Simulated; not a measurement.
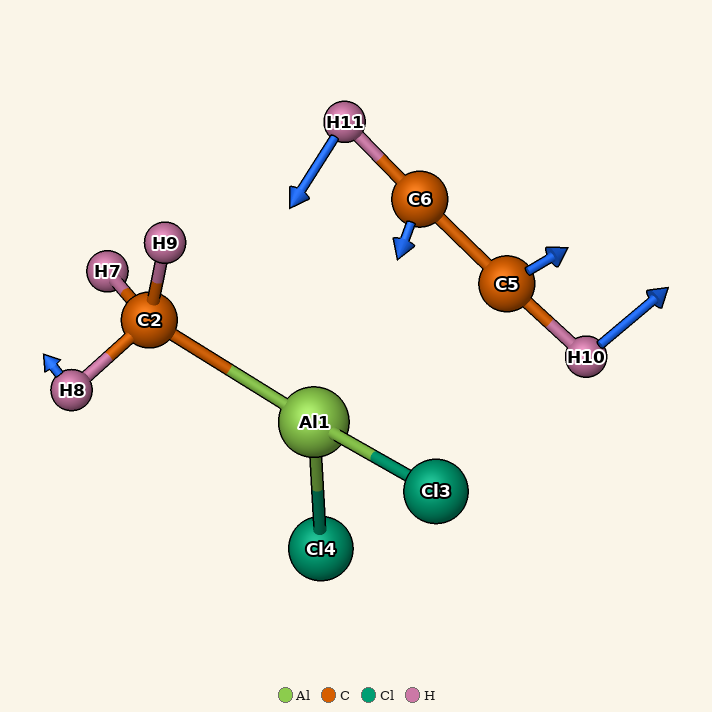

The arrows show one normal mode. Harmonic vibrations computed with RKS PBE0-D4/def2-TZVP at a stationary point of the same level.

Question: Estimate its harmonic wavenumber.

Answer: 237 cm⁻¹; it is mode 9 of 27 counted from the lowest.

Cost: a run of the PBE0-D4/def2-TZVP vibrational analysis behind this (11 atoms in its input) took 99 s (wall time) on 8 threads of Intel Xeon Platinum 8488C. The host was shared with other jobs. The program was a development build.
